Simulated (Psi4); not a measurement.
# C3H3 (SMILES [C]1=CC1): UMP2/cc-pVTZ (density fitting, density fitting for correlation, sweep point 3)

Aim: the vertical ionisation energy of C3H3 at UMP2/cc-pVTZ (density fitting, density fitting for correlation, sweep point 3), from 2 runs. 

The calculation is run with Psi4 1.11.

**1. The system as given**

C3H3 has 6 atoms, charge 0, and is taken as a doublet. SMILES: `[C]1=CC1`. The coordinates come from a GFN2-xTB relaxation.

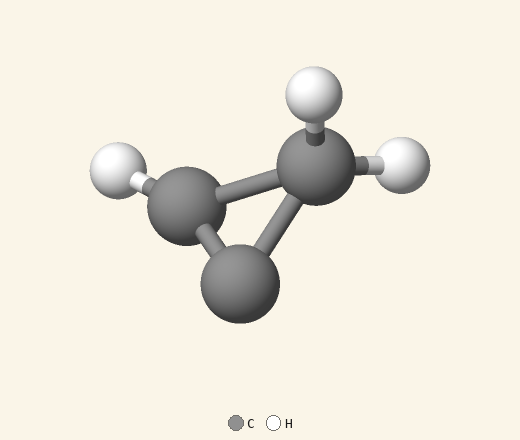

The structure, seen from a chosen angle (carbon grey, hydrogen white).

**2. A single-point energy at UMP2/cc-pVTZ (density fitting, density fitting for correlation, sweep point 3)**

calc.dat

```
memory 1600 mb

molecule m {
  0 2
  C      1.32167445    -1.66605814     0.70059706
  C     -0.69494678    -1.48405862    -0.63239685
  C      0.52691234     1.00947280     0.46594977
  H     -2.25512357    -2.07461693    -1.74321566
  H     -0.40508169     1.94870448     2.02778952
  H      1.50658415     2.26655641    -0.81870495
  units bohr
  symmetry c1
}

set basis cc-pVTZ
set reference uhf
set puream true
set scf_type df
set num_frozen_docc 0
set maxiter 100

result = energy('mp2')
```

On the command line:

```
psi4 -n 1 calc.dat calc.out
```

calc.out:

```text
Psi4 1.11 release

   => Loading Basis Set <=

    Name: CC-PVTZ
    Role: ORBITAL
    Keyword: BASIS

         ---------------------------------------------------------
                                   SCF
                              UHF Reference
                        1 Threads,   1525 MiB Core
         ---------------------------------------------------------

  ==> Geometry <==

    Molecular point group: c1
    Full point group: C1

    Geometry (in Bohr), charge = 0, multiplicity = 2:

[... 93 lines left out ...]
                           Total Energy        Delta E     RMS |[F,P]|
[... 5 lines left out ...]
   @DF-UHF iter   4:  -115.21316953442800   -1.28800e-03   1.17244e-04 DIIS/ADIIS
[... 4 lines left out ...]
   @DF-UHF iter   9:  -115.21546666482664   -6.32309e-04   4.08448e-05 DIIS
[... 4 lines left out ...]
   @DF-UHF iter  14:  -115.21599830158681   -3.10927e-06   1.27882e-06 DIIS
[... 4 lines left out ...]
   @DF-UHF iter  19:  -115.21599845034021   -2.87628e-11   9.59930e-09 DIIS
[... 7 lines left out ...]
   @S   Expected:                5.000000000E-01
[... 48 lines left out ...]
    One-Electron Energy =                -267.9092282714710791
[... 27 lines left out ...]
 Dipole Z            :          0.2363413           -0.4889004           -0.2525591
[... 31 lines left out ...]
	-----------------------------------------------------------
	 ==================> DF-MP2 Energies <====================
	-----------------------------------------------------------
	 Reference Energy          =    -115.2159984503402086 [Eh]
	 Singles Energy            =      -0.0000000000000000 [Eh]
	 Same-Spin Energy          =      -0.1144478840255435 [Eh]
	 Opposite-Spin Energy      =      -0.3736941872064366 [Eh]
	 Correlation Energy        =      -0.4881420712319801 [Eh]
	 Total Energy              =    -115.7041405215721852 [Eh]
	-----------------------------------------------------------
	 ================> DF-SCS-MP2 Energies <==================
	-----------------------------------------------------------
	 SCS Same-Spin Scale       =       0.3333333333333333 [-]
	 SCS Opposite-Spin Scale   =       1.2000000000000000 [-]
	 SCS Same-Spin Energy      =      -0.0381492946751812 [Eh]
	 SCS Opposite-Spin Energy  =      -0.4484330246477239 [Eh]
	 SCS Correlation Energy    =      -0.4865823193229051 [Eh]
	 SCS Total Energy          =    -115.7025807696631148 [Eh]
	-----------------------------------------------------------

	total time  =          1 seconds =       0.02 minutes

    Psi4 run time: 0:00:05.15
```

Run time: 8.1 s. Hardware: 1 thread of Intel Xeon Platinum 8259CL at 2.50GHz (Skylake/Cascade Lake), shared host; peak memory 0.25 GiB.

**3. The singlet cation, same level**

input.inp

```
memory 1600 MB

molecule {
  1 1
  C      1.32167445    -1.66605814     0.70059706
  C     -0.69494678    -1.48405862    -0.63239685
  C      0.52691234     1.00947280     0.46594977
  H     -2.25512357    -2.07461693    -1.74321566
  H     -0.40508169     1.94870448     2.02778952
  H      1.50658415     2.26655641    -0.81870495
  units au
  symmetry c1
}

set {
  basis           cc-pVTZ
  reference       rhf
  puream          true
  scf_type        df
  num_frozen_docc 0
}

energy("mp2")
print_variables()
```

On the command line:

```
psi4 -n 1 input.inp input.out
```

input.out:

```text
Psi4 1.11 release

   => Loading Basis Set <=

    Name: CC-PVTZ
    Role: ORBITAL
    Keyword: BASIS

         ---------------------------------------------------------
                                   SCF
                              RHF Reference
                        1 Threads,   1525 MiB Core
         ---------------------------------------------------------

  ==> Geometry <==

    Molecular point group: c1
    Full point group: C1

    Geometry (in Bohr), charge = 1, multiplicity = 1:

[... 95 lines left out ...]
   @DF-RHF iter SAD:  -114.57403633522547   -1.14574e+02   0.00000e+00
[... 5 lines left out ...]
   @DF-RHF iter   6:  -114.86951277714445   -1.71336e-04   3.35099e-05 DIIS
[... 5 lines left out ...]
   @DF-RHF iter  12:  -114.86960231000972   -1.58106e-09   8.48778e-08 DIIS
[... 5 lines left out ...]
  Energy and wave function converged.
[... 34 lines left out ...]
    Total Energy =                       -114.8696023127988610
[... 62 lines left out ...]
	 Same-Spin Energy          =      -0.1114947525683224 [Eh]
[... 10 lines left out ...]
	 SCS Correlation Energy    =      -0.5056486574926786 [Eh]
[... 31 lines left out ...]
  "SCS-MP2 TOTAL ENERGY"                 =>    -115.375250970292
[... 2 lines left out ...]
  Array Variable Map:
  ----------------------------------------------------------------------------
  "CURRENT DIPOLE"                       =>      -0.375589267136 ... -0.209321819750 1 by 3
  "SCF DIPOLE"                           =>      -0.375589267136 ... -0.209321819750 1 by 3
  "SCF TOTAL ENERGIES"                   =>    -114.574036335225 ... -114.869602312799 1 by 18

    Psi4 run time: 0:00:04.63
```

Run time: 8.4 s. Hardware: 1 thread of Intel Xeon Platinum 8259CL at 2.50GHz (Skylake/Cascade Lake), shared host; peak memory 0.24 GiB.

**4. What came out**

At UMP2/cc-pVTZ (density fitting, density fitting for correlation, sweep point 3):

| quantity | value |
| --- | --- |
| doublet C3H3: total energy | -115.70414 Eh |
| doublet C3H3: HOMO energy (Hartree–Fock orbitals) (highest over α and β) | -10.40 eV |
| doublet C3H3: LUMO energy (Hartree–Fock orbitals) (lowest over α and β) | 1.73 eV |
| doublet C3H3: correlation energy | -488.1 mEh |
| doublet C3H3: ⟨S²⟩ | 0.922 |
| singlet cation: total energy | -115.37150 Eh |
| singlet cation: HOMO energy (Hartree–Fock orbitals) | -18.13 eV |
| singlet cation: LUMO energy (Hartree–Fock orbitals) | -7.96 eV |
| singlet cation: HOMO–LUMO gap (Hartree–Fock orbitals) | 10.17 eV |
| singlet cation: correlation energy | -501.9 mEh |
| vertical ionisation energy (to the singlet cation) | 9.052 eV |

What this shows: The vertical ionisation energy comes to 9.05 eV (873 kJ/mol). ⟨S²⟩ (doublet C3H3) is 0.92 where a pure doublet has 0.75: the reference is spin-contaminated.
